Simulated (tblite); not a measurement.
## C2H4AlFO: geometry relaxation (part 1 of 2)

The run: geometry relaxation of C2H4AlFO, SMILES [OH][Al]1[CH2][CH]1F. Method and program: GFN2-xTB, R-SCC (tblite 0.8.0).

The geometry comes from this level: GFN2-xTB.

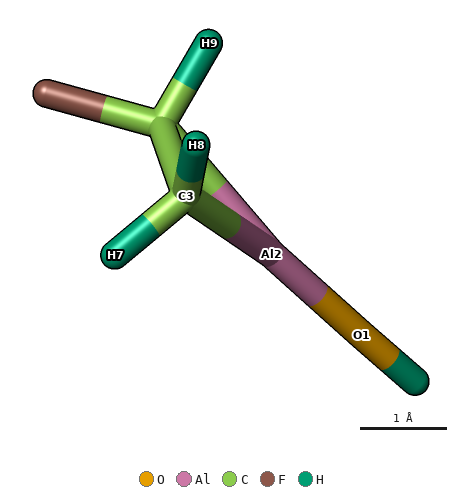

The input geometry (stick view, seen at a tilt; atoms are numbered from 1 in the order of the input). Sticks mark near contacts. Bond lengths as drawn: Al–C 1.97 to 1.99 Å, Al–O 1.63 Å, C–C 1.61 Å, C–F 1.39 Å, C–H 1.09 to 1.10 Å and H–O 0.95 Å.

The input (xtb_job.py):
```python
import json
import numpy as np
from tblite.interface import Calculator
from tblite.interface import symbols_to_numbers
from scipy.optimize import minimize

symbols = list(map(str, np.loadtxt("molecule.xyz", skiprows=2, usecols=0, dtype=str, ndmin=1)))
numbers = np.array(symbols_to_numbers(symbols))
positions = np.loadtxt("molecule.xyz", skiprows=2, usecols=(1, 2, 3), ndmin=2) / 0.529177210903

xtb = Calculator("GFN2-xTB", numbers, positions, charge=0, uhf=0)
xtb.set("verbosity", 0)
xtb.set("accuracy", 0.01)
last, frames, energies, grads = [None], [], [], []

def fun(x):
    xtb.update(x.reshape(-1, 3))
    last[0] = xtb.singlepoint(last[0])
    return float(last[0].get('energy')), last[0].get('gradient').ravel()

def show(x):
    e, g = fun(x)
    frames.append(x.reshape(-1, 3).tolist())
    energies.append(e)
    grads.append(g.reshape(-1, 3).tolist())
    print(f"{len(energies) - 1:4d} {e:16.9f} {np.abs(g).max():12.3e} {np.linalg.norm(g):12.3e}")

print("step      energy/Eh       max grad     grad norm")
show(positions.ravel())
opt = minimize(fun, positions.ravel(), jac=True, method="BFGS", callback=show, options={"gtol": 3e-05, "maxiter": 500})
print("converged:", opt.success, "-", opt.message)
fun(opt.x)
res = last[0]
final = opt.x.reshape(-1, 3)
print("final geometry (angstrom)")
for s, p in zip(symbols, final * 0.529177210903):
    print(f"{s:<2} {p[0]:12.6f} {p[1]:12.6f} {p[2]:12.6f}")
print(f"E(total): {res.get('energy') * 2625.4996:.8f} kJ/mol")
eps = np.atleast_2d(res.get("orbital-energies")) * 27.211386
occ = np.atleast_2d(res.get("orbital-occupations"))
filled = occ.sum(axis=0) if eps.shape[0] == 1 else occ[0]
homo = np.nonzero(filled > 0.5)[0].max()
print("  MO   occupation   energy/eV")
for i in range(max(0, homo - 4), min(eps.shape[1], homo + 5)):
    print(f"{i + 1:4d} {filled[i]:10.4f} {eps[0, i]:12.4f}")
mu = res.get("dipole") * 2.541746
print(f"dipole: {np.linalg.norm(mu):.4f} D, components " + " ".join(f"{c:.4f}" for c in mu))
q = res.get("charges")
print("Charges:", " ".join(f"{s}{i + 1}={c:+.4f}" for i, (s, c) in enumerate(zip(symbols, q))))
out = {k: np.asarray(res.get(k)).tolist() for k in ("energy", "gradient", "charges", "dipole", "orbital-energies", "orbital-occupations")}
out.update(symbols=symbols, positions=(positions * 0.529177210903).tolist(), final=final.tolist(), frames=frames, step_energies=energies, grads=grads, success=bool(opt.success))
json.dump(out, open("results.json", "w"))
```

File molecule.xyz:
```
9
start geometry
O     -0.884090     1.986040    -1.443560
Al    -0.323990     0.730500    -0.559520
C      0.796690    -0.831890    -0.137320
C     -0.196180    -0.413870     1.060700
F     -0.740210    -1.511600     1.707110
H     -1.197650     2.722980    -1.954060
H      0.359070    -1.682450    -0.665510
H      1.807620    -1.114100     0.155600
H      0.378730     0.114370     1.836560
```

Hardware: 1 thread of Intel Xeon @ 2.50GHz (Skylake/Cascade Lake), 189 GiB of memory available, shared host.

Launched with:
```bash
python xtb_job.py
```

The program's output:
```
step      energy/Eh       max grad     grad norm
   0    -16.159940545    4.441e-04    7.620e-04
   1    -16.159941037    3.469e-04    6.099e-04
   2    -16.159941858    3.212e-04    5.730e-04
   3    -16.159943041    3.676e-04    7.946e-04
   4    -16.159944034    3.753e-04    9.328e-04
   5    -16.159945317    4.559e-04    8.710e-04
   6    -16.159946387    3.408e-04    5.851e-04
   7    -16.159946883    1.342e-04    3.493e-04
   8    -16.159947049    1.241e-04    2.582e-04
   9    -16.159947138    9.765e-05    2.098e-04
  10    -16.159947218    9.161e-05    2.013e-04
  11    -16.159947303    1.061e-04    2.182e-04
  12    -16.159947380    8.341e-05    2.000e-04
  13    -16.159947430    4.745e-05    1.373e-04
  14    -16.159947455    3.646e-05    9.945e-05
  15    -16.159947472    3.193e-05    1.023e-04
  16    -16.159947492    5.290e-05    1.187e-04
  17    -16.159947518    5.994e-05    1.281e-04
  18    -16.159947547    6.178e-05    1.279e-04
  19    -16.159947578    6.059e-05    1.353e-04
  20    -16.159947615    5.243e-05    1.546e-04
  21    -16.159947659    5.640e-05    1.631e-04
  22    -16.159947700    5.603e-05    1.343e-04
  23    -16.159947724    3.622e-05    9.029e-05
  24    -16.159947736    2.941e-05    7.020e-05
converged: True - Optimization terminated successfully.
final geometry (angstrom)
O     -0.876994     1.990535    -1.441791
Al    -0.323728     0.731281    -0.558662
C      0.794555    -0.832668    -0.138904
C     -0.197403    -0.413533     1.061330
F     -0.742983    -1.511169     1.706680
H     -1.202523     2.719860    -1.956189
H      0.360400    -1.687017    -0.663223
H      1.807328    -1.108440     0.153718
H      0.381337     0.111131     1.837041
E(total): -42427.93631602 kJ/mol
  MO   occupation   energy/eV
  10     2.0000     -13.0457
  11     2.0000     -12.4408
  12     2.0000     -11.5512
  13     2.0000     -10.9565
  14     2.0000      -9.4330
  15     0.0000      -7.6586
  16     0.0000      -4.2299
  17     0.0000      -3.2538
  18     0.0000      -2.9812
dipole: 4.3362 D, components 0.4110 3.2707 -2.8171
Charges: O1=-0.4097 Al2=+0.3398 C3=-0.1575 C4=+0.0280 F5=-0.2624 H6=+0.3294 H7=+0.0584 H8=+0.0425 H9=+0.0315
```

Trajectory as extended XYZ (Å, eV, eV/Å), 25 frames, from step=0 to step=24:
```
9
Properties=species:S:1:pos:R:3:forces:R:3 step=0 energy=-439.73438
O    -0.8841    1.9860   -1.4436    0.0228   0.0024   0.0087
Al   -0.3240    0.7305   -0.5595   -0.0027  -0.0050   0.0038
C     0.7967   -0.8319   -0.1373   -0.0022  -0.0048  -0.0122
C    -0.1962   -0.4139    1.0607   -0.0142   0.0053   0.0018
F    -0.7402   -1.5116    1.7071    0.0006  -0.0031   0.0026
H    -1.1977    2.7230   -1.9541   -0.0155   0.0034  -0.0102
H     0.3591   -1.6825   -0.6655    0.0033  -0.0016   0.0032
H     1.8076   -1.1141    0.1556    0.0016   0.0056   0.0008
H     0.3787    0.1144    1.8366    0.0062  -0.0022   0.0015
9
Properties=species:S:1:pos:R:3:forces:R:3 step=1 energy=-439.73440
O    -0.8839    1.9861   -1.4435    0.0178   0.0124   0.0015
Al   -0.3240    0.7305   -0.5595   -0.0019  -0.0052   0.0038
C     0.7967   -0.8319   -0.1374   -0.0017  -0.0018  -0.0074
C    -0.1963   -0.4138    1.0607   -0.0104   0.0034   0.0020
F    -0.7402   -1.5116    1.7071    0.0004  -0.0023   0.0023
H    -1.1978    2.7230   -1.9542   -0.0114  -0.0054  -0.0039
H     0.3591   -1.6825   -0.6655    0.0021  -0.0043   0.0016
H     1.8076   -1.1140    0.1556    0.0002   0.0061   0.0001
H     0.3788    0.1143    1.8366    0.0049  -0.0029   0.0002
9
Properties=species:S:1:pos:R:3:forces:R:3 step=2 energy=-439.73442
O    -0.8833    1.9863   -1.4434    0.0143   0.0165  -0.0021
Al   -0.3241    0.7303   -0.5594   -0.0026  -0.0001   0.0000
C     0.7966   -0.8320   -0.1377   -0.0018   0.0022   0.0011
C    -0.1966   -0.4137    1.0608   -0.0029  -0.0007   0.0023
F    -0.7402   -1.5117    1.7072   -0.0002  -0.0006   0.0016
H    -1.1982    2.7229   -1.9543   -0.0075  -0.0123   0.0013
H     0.3592   -1.6826   -0.6654    0.0005  -0.0082  -0.0007
H     1.8076   -1.1139    0.1556   -0.0021   0.0069  -0.0013
H     0.3789    0.1143    1.8366    0.0023  -0.0038  -0.0022
9
Properties=species:S:1:pos:R:3:forces:R:3 step=3 energy=-439.73445
O    -0.8821    1.9869   -1.4432    0.0091   0.0184  -0.0051
Al   -0.3242    0.7301   -0.5592   -0.0030   0.0079  -0.0055
C     0.7965   -0.8321   -0.1381   -0.0046   0.0065   0.0132
C    -0.1972   -0.4135    1.0609    0.0104  -0.0072   0.0010
F    -0.7402   -1.5118    1.7073   -0.0014   0.0018   0.0006
H    -1.1989    2.7227   -1.9546   -0.0025  -0.0189   0.0071
H     0.3593   -1.6829   -0.6653   -0.0009  -0.0117  -0.0029
H     1.8076   -1.1135    0.1556   -0.0052   0.0082  -0.0033
H     0.3792    0.1141    1.8366   -0.0020  -0.0048  -0.0052
9
Properties=species:S:1:pos:R:3:forces:R:3 step=4 energy=-439.73448
O    -0.8808    1.9877   -1.4430    0.0051   0.0160  -0.0055
Al   -0.3244    0.7300   -0.5592   -0.0018   0.0118  -0.0074
C     0.7963   -0.8322   -0.1384   -0.0079   0.0065   0.0190
C    -0.1977   -0.4134    1.0610    0.0193  -0.0112  -0.0016
F    -0.7402   -1.5119    1.7075   -0.0026   0.0030   0.0001
H    -1.1997    2.7222   -1.9549    0.0003  -0.0193   0.0087
H     0.3594   -1.6833   -0.6653   -0.0008  -0.0111  -0.0026
H     1.8076   -1.1130    0.1556   -0.0070   0.0088  -0.0044
H     0.3795    0.1138    1.8365   -0.0048  -0.0046  -0.0063
9
Properties=species:S:1:pos:R:3:forces:R:3 step=5 energy=-439.73451
O    -0.8788    1.9889   -1.4427    0.0010   0.0092  -0.0038
Al   -0.3247    0.7300   -0.5591    0.0015   0.0121  -0.0056
C     0.7959   -0.8322   -0.1385   -0.0103   0.0026   0.0185
C    -0.1981   -0.4135    1.0612    0.0234  -0.0128  -0.0052
F    -0.7402   -1.5121    1.7077   -0.0036   0.0032  -0.0001
H    -1.2009    2.7215   -1.9552    0.0014  -0.0133   0.0065
H     0.3596   -1.6840   -0.6652    0.0005  -0.0067   0.0000
H     1.8074   -1.1122    0.1555   -0.0078   0.0088  -0.0050
H     0.3798    0.1134    1.8364   -0.0062  -0.0030  -0.0054
9
Properties=species:S:1:pos:R:3:forces:R:3 step=6 energy=-439.73454
O    -0.8771    1.9900   -1.4425   -0.0014   0.0010  -0.0007
Al   -0.3250    0.7302   -0.5592    0.0053   0.0077  -0.0003
C     0.7954   -0.8322   -0.1384   -0.0086  -0.0032   0.0098
C    -0.1982   -0.4136    1.0612    0.0175  -0.0099  -0.0066
F    -0.7403   -1.5121    1.7079   -0.0036   0.0021   0.0001
H    -1.2019    2.7207   -1.9554    0.0003  -0.0032   0.0011
H     0.3598   -1.6846   -0.6651    0.0016  -0.0012   0.0032
H     1.8072   -1.1114    0.1553   -0.0063   0.0074  -0.0041
H     0.3800    0.1131    1.8362   -0.0048  -0.0007  -0.0025
9
Properties=species:S:1:pos:R:3:forces:R:3 step=7 energy=-439.73456
O    -0.8764    1.9904   -1.4424   -0.0017  -0.0031   0.0012
Al   -0.3250    0.7304   -0.5592    0.0069   0.0030   0.0039
C     0.7951   -0.8323   -0.1383   -0.0040  -0.0055   0.0003
C    -0.1979   -0.4139    1.0611    0.0067  -0.0050  -0.0044
F    -0.7404   -1.5121    1.7080   -0.0028   0.0005   0.0003
H    -1.2023    2.7203   -1.9555   -0.0013   0.0034  -0.0029
H     0.3599   -1.6849   -0.6650    0.0014   0.0007   0.0043
H     1.8070   -1.1109    0.1552   -0.0032   0.0054  -0.0026
H     0.3800    0.1129    1.8360   -0.0020   0.0007  -0.0001
9
Properties=species:S:1:pos:R:3:forces:R:3 step=8 energy=-439.73456
O    -0.8764    1.9904   -1.4424   -0.0015  -0.0029   0.0011
Al   -0.3249    0.7305   -0.5592    0.0064   0.0014   0.0047
C     0.7949   -0.8323   -0.1381   -0.0006  -0.0042  -0.0039
C    -0.1977   -0.4140    1.0610   -0.0002  -0.0016  -0.0014
F    -0.7405   -1.5121    1.7080   -0.0020  -0.0003   0.0003
H    -1.2023    2.7203   -1.9555   -0.0014   0.0039  -0.0032
H     0.3599   -1.6849   -0.6649    0.0003  -0.0007   0.0034
H     1.8069   -1.1108    0.1551   -0.0006   0.0038  -0.0015
H     0.3800    0.1129    1.8360   -0.0003   0.0007   0.0006
9
Properties=species:S:1:pos:R:3:forces:R:3 step=9 energy=-439.73456
O    -0.8765    1.9904   -1.4424   -0.0016  -0.0013   0.0004
Al   -0.3247    0.7306   -0.5591    0.0050   0.0017   0.0037
C     0.7949   -0.8324   -0.1381    0.0012  -0.0018  -0.0046
C    -0.1976   -0.4141    1.0610   -0.0034   0.0003   0.0009
F    -0.7405   -1.5121    1.7080   -0.0015  -0.0006   0.0002
H    -1.2023    2.7203   -1.9555   -0.0007   0.0019  -0.0019
H     0.3599   -1.6849   -0.6648   -0.0007  -0.0028   0.0019
H     1.8068   -1.1107    0.1550    0.0013   0.0026  -0.0009
H     0.3799    0.1129    1.8360    0.0004   0.0001   0.0005
9
Properties=species:S:1:pos:R:3:forces:R:3 step=10 energy=-439.73456
O    -0.8765    1.9904   -1.4424   -0.0019   0.0003  -0.0005
Al   -0.3245    0.7307   -0.5590    0.0031   0.0028   0.0018
C     0.7948   -0.8325   -0.1382    0.0018   0.0008  -0.0034
C    -0.1975   -0.4142    1.0609   -0.0046   0.0016   0.0024
F    -0.7406   -1.5121    1.7080   -0.0011  -0.0006  -0.0001
H    -1.2024    2.7204   -1.9556    0.0004  -0.0009   0.0000
H     0.3599   -1.6850   -0.6647   -0.0014  -0.0047   0.0003
H     1.8068   -1.1105    0.1550    0.0028   0.0014  -0.0006
H     0.3799    0.1129    1.8360    0.0008  -0.0007   0.0001
9
Properties=species:S:1:pos:R:3:forces:R:3 step=11 energy=-439.73457
O    -0.8765    1.9904   -1.4423   -0.0020   0.0014  -0.0009
Al   -0.3243    0.7308   -0.5588    0.0010   0.0037  -0.0004
C     0.7948   -0.8326   -0.1383    0.0012   0.0027  -0.0009
C    -0.1976   -0.4143    1.0609   -0.0040   0.0025   0.0027
F    -0.7407   -1.5121    1.7080   -0.0008  -0.0002  -0.0005
H    -1.2024    2.7204   -1.9557    0.0016  -0.0033   0.0017
H     0.3599   -1.6852   -0.6646   -0.0014  -0.0055  -0.0008
H     1.8068   -1.1103    0.1549    0.0035   0.0004  -0.0007
H     0.3799    0.1129    1.8360    0.0009  -0.0016  -0.0002
```

Time and hardware: the tblite run behind this (9 atoms in its input) needed 1.6 s on one thread of Intel Xeon at 2.5 GHz (Skylake/Cascade Lake). The machine was shared with other jobs, which can slow a run.
